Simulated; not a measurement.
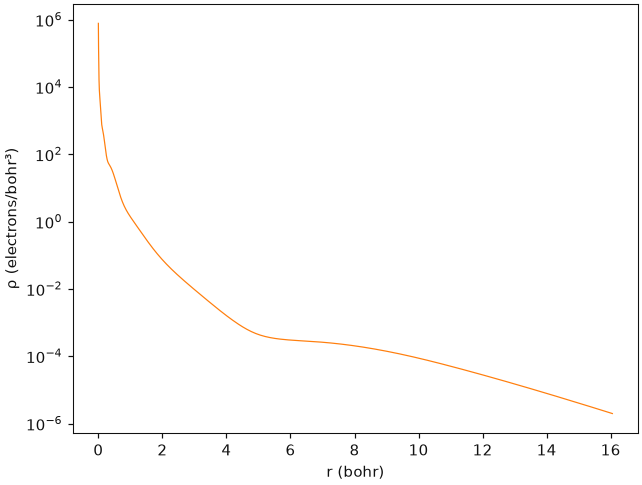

The neutral rhenium atom in the configuration [Xe] 4f14 5d5 6s1 7s1. Theory: scalar-relativistic Kohn-Sham, PBE, spin-unpolarised, spherical densities, finite nucleus (computed with the in-house radial solver).

```
Z 75
configuration [Xe] 4f14 5d5 6s1 7s1
relativity scalar-relativistic
functional pbe,pbe
spin unpolarised
nucleus finite rms 5.3698 fm
c 137.035999084
```

Launched within a batch that task.json describes:
```bash
python run_ks.py task.json out
```

The plot shows the electron density ρ(r) on a logarithmic scale.

**Read the plot.**

The density falls from 780000 electrons/bohr³ at the inner end (r = 0.00067 bohr) to 0.001 at r = 4.30 bohr, a common measure of the size of an atom or ion. The highest occupied orbital, 7s (⟨r⟩ = 8.46 bohr, −1.49 eV), is also the most diffuse and sets the fall-off far out: over the last part drawn ln ρ falls by 0.66 per bohr, against 2√(−2ε) = 0.66 for the pure exponential. The steps in the slope mark the shells; the radial density has its minima at 0.023, 0.10, 0.29 and 5.4 bohr.

The run behind this needed 0.18 s (wall time) on one thread (processor not recorded).
